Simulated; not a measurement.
**CsH: a single-point run**

Wanted: a converged single-point run for CsH, and a check of what comes out. The structure is shown as the input types it. The cell is built on a prototype (CsCl type) and needn't be the phase found in nature.

Program: an electronic-structure code. Level of theory: density functional or hybrid calculation with the settings of its input, plane waves (as first typed). These are calculated values, not measurements.

## Step 1: The system as given

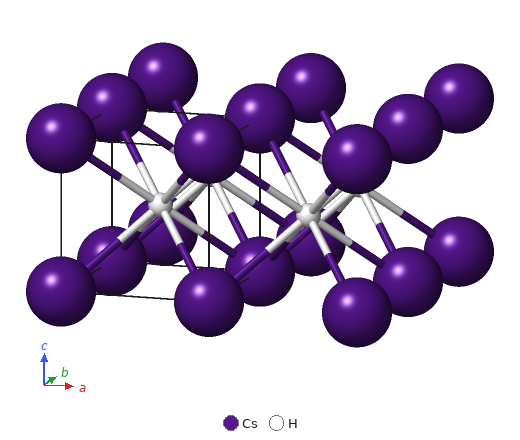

Start, viewed slightly off an axis; caesium purple, hydrogen white. 2×2×1 cells are drawn. Atoms on the faces are drawn again on the opposite ones.

Coordinates:

```
Cs H
1.0
     3.81309    0.00000    0.00000
     0.00000    3.81309    0.00000
     0.00000    0.00000    3.81309
Cs H
1 1
Direct
  0.00000 0.00000 0.00000
  0.50000 0.50000 0.50000
```

## Step 2: The run

input.yaml

```yaml
crystal:
  lattice:
    - [3.8130897866, 0.0, 0.0]
    - [0.0, 3.8130897866, 0.0]
    - [0.0, 0.0, 3.8130897866]
  atoms:
    - { symbol: Cs, position: [0.0, 0.0, 0.0] }
    - { symbol: H, position: [0.5, 0.5, 0.5] }
kpoints:
  mp_grid: { grid: [4, 4, 4] }
hamiltonian:
  xc: pbe
scf:
  occupations: { method: fixed }
  n_extra_bands: 4
  max_iter: 94
output:
  forces: true
  stress: true
  eigenvalues: true
basis:
  ecutwfc: 0
```

Started as:

```sh
dft run input.yaml --threads 4 --pin off --max-ram 3686MiB --backend cpu --events-out ev --progress --plain --runs-dir out
```

Q: Will this input give a usable result? If not, why, and what should change?

Nothing was computed: the input was turned down at the start. The line that matters: «invalid value for `basis.ecutwfc`: must be finite and > 0; got 0 eV»

The suspect setting: basis.ecutwfc is 0. The number typed is not permitted for that setting.

The cure: delete basis.ecutwfc (the default then holds).

Time and hardware: the run behind this (2 atoms in its input) lasted 0.04 s of wall time on 4 threads (processor not recorded). The program was a development build.
